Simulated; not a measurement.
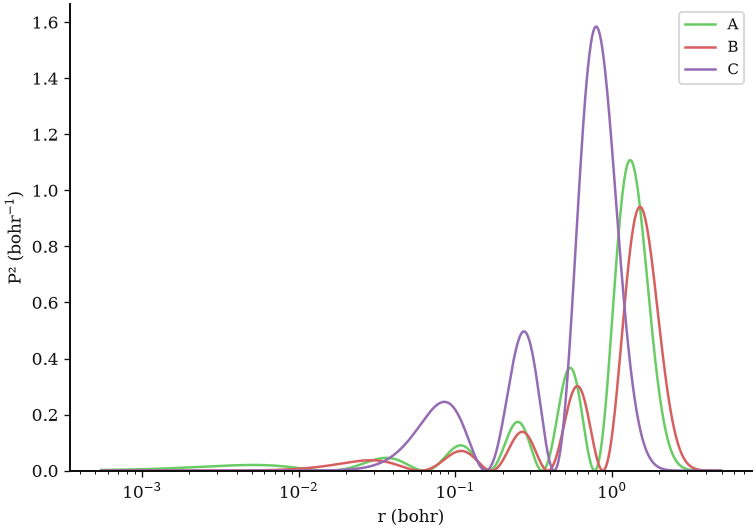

U⁷⁺ (Z = 92, 85 electrons) in the configuration [Xe] 4f14 5d10 6s2 6p5 (high spin). Theory: scalar-relativistic Kohn-Sham, LDA (Slater exchange, Perdew-Wang correlation), spin-polarised, spherical densities, finite nucleus (computed with the in-house radial solver).

```
Z 92
configuration [Hg] 6p5 7s0 5f0 6d0
relativity scalar-relativistic
functional lda,pw
spin polarised
nucleus finite rms 5.8571 fm
c 137.035999084
```

The plot shows the radial probability densities P² of 6s up, 5d up and 6p up.

**Which curve belongs to which orbital?**

A is 6s up; B is 6p up; C is 5d up. 5d up: outer maximum at 0.791 bohr, ⟨r⟩ = 0.868 bohr, 2 nodes, eigenvalue −188.7 eV; 6s up: outer maximum at 1.31 bohr, ⟨r⟩ = 1.38 bohr, 5 nodes, eigenvalue −129.6 eV; 6p up: outer maximum at 1.51 bohr, ⟨r⟩ = 1.60 bohr, 4 nodes, eigenvalue −100.3 eV.

Run time: the run behind this took 0.29 s of wall time on one thread (processor not recorded).
